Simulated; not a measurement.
## Electronic structure of BrFH2O2Si···H2 in real space

Input

```
crystal:
  periodic: [false, false, false]
  atoms:
    - { symbol: Si, position_ang: [0.0, 0.0, 0.0] }
    - { symbol: H, position_ang: [0.0, 0.0, 1.81] }
    - { symbol: O, position_ang: [1.5842, 0.0, -0.5594] }
    - { symbol: H, position_ang: [1.9006, -0.9521, -0.6761] }
    - { symbol: F, position_ang: [-0.7489, 1.2974, -0.5295] }
    - { symbol: O, position_ang: [-0.7913, -1.3709, -0.5594] }
    - { symbol: H, position_ang: [-1.2459, -1.8365, 0.2129] }
    - { symbol: Br, position_ang: [1.3688, 2.0643, 0.823] }
    - { symbol: H, position_ang: [0.5179, 0.781, 1.9196] }
basis:
  gaussian: { orbitals: def2-SVP }
hamiltonian:
  xc: pbe
relax:
  f_tol: 0.15
  max_steps: 25
  restrain:
    - { distance: [0, 7], at: 2.31, k: 30.0 }
    - { distance: [8, 1], at: 0.66, k: 30.0 }
    - { distance: [0, 1], at: 2.66, k: 30.0 }
    - { distance: [8, 7], at: 2.75, k: 30.0 }
output:
  orbitals: {}
```

Launched as:

```sh
dft run input.yaml --threads 4 --pin off --max-ram 5120MiB --backend cpu --events-out ev --progress --plain --runs-dir out
```

The fields are those of the run's last geometry, not of the input's.

Not at a stationary point (largest force 1.8 eV/Å).

The calculation used an electronic-structure code, RKS PBE/def2-SVP.

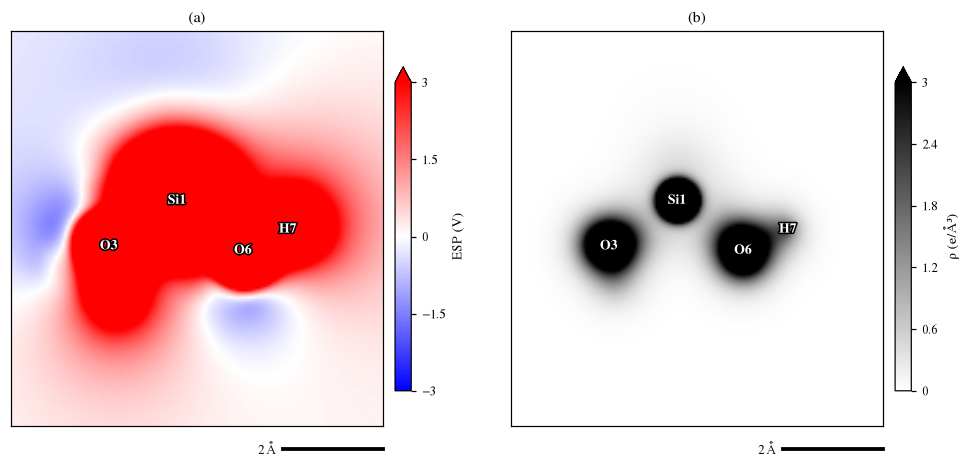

Figure 1. (a) molecular electrostatic potential; (b) total electron density on the plane of atoms O3, Si1 and O6.

What do the fields say about this system?

Answer.
- The section cuts through Si, O and H sites.
- Si–O (1.65 Å): the density is about 1.1 e/Å³ at the midpoint.
- O–H (0.97 Å): ρ at the midpoint is about 3.6 e/Å³.
- Outside the dense part of the complex the potential is most negative (−1.4 V) near O3.

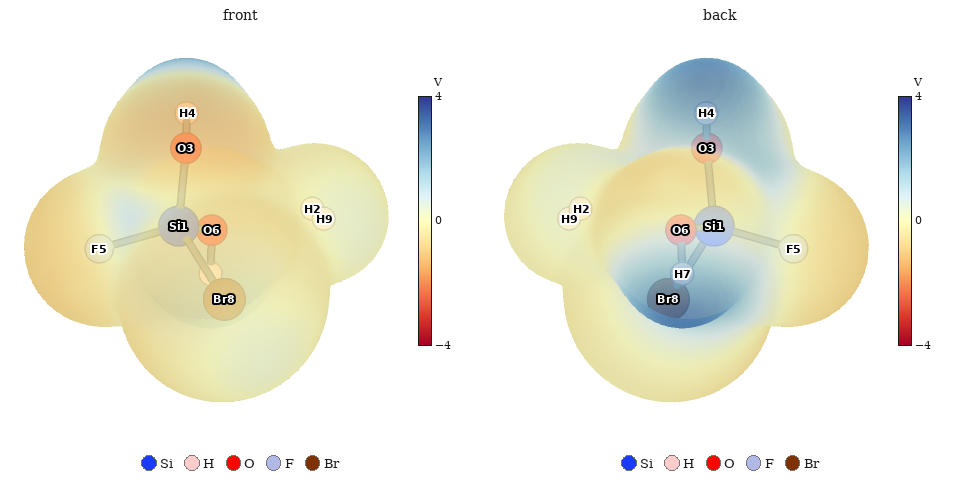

Figure 2. The electrostatic potential painted on the density surface at 0.002 e/bohr³, seen from the front and from behind; the colour scale runs from red (negative) to blue (positive).

Which sites attract a positive test charge, and which a negative one?

Answer. A positive charge is drawn to the negative regions and a negative charge to the positive ones. The most negative region (about −1.2 V) lies over O3, the most positive (about +3.0 V) over H7. Br8 shows a σ-hole: about +0.3 V at the tip opposite its bond, against about −0.3 V on its flanks. O3 is a likely acceptor of a hydrogen bond.

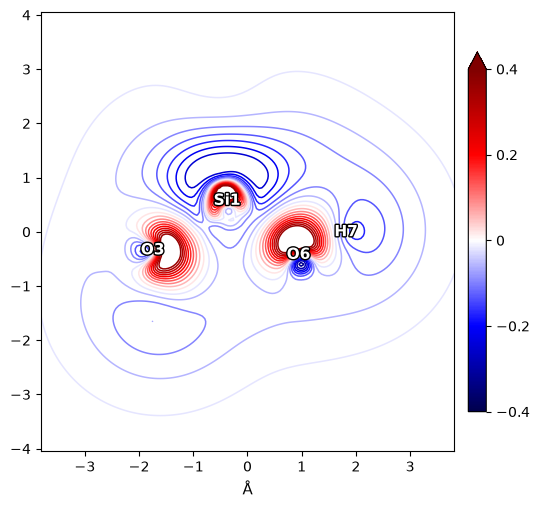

Figure 3. The LUMO on the plane of atoms O3, Si1 and O6 (values in Å⁻³ᐟ²; the overall sign is arbitrary).

What is the character of this orbital?

Answer. Its weight (Hirshfeld) is mainly on Si1 (about 30 %), Br8 (about 25 %), O6 (about 10 %), O3 (about 10 %), H4 (about 10 %) and H7 (about 10 %). Its energy is −0.97 eV.

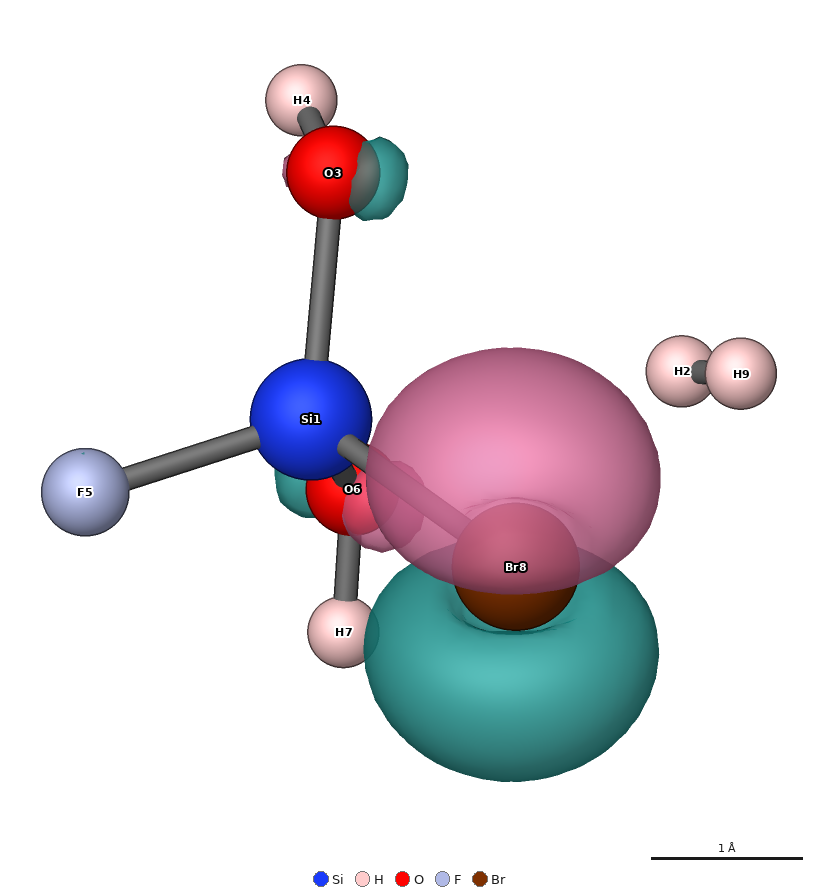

Figure 4. The HOMO−1 at ±0.2 Å⁻³ᐟ² (teal and pink are the two phases), seen across its widest extent.

Describe this orbital and give its energy.

Answer. By Hirshfeld shares it lies mainly on Br8 (about 85 %); largely a lone pair of Br8. Its energy is −7.19 eV.

Run time: the PBE/def2-SVP relaxation behind this (9 atoms in its input) took 21 s on 4 threads of Intel Xeon Platinum 8259CL (Skylake/Cascade Lake), with a peak memory of 0.19 GiB. The host was shared, and the program was a development build.
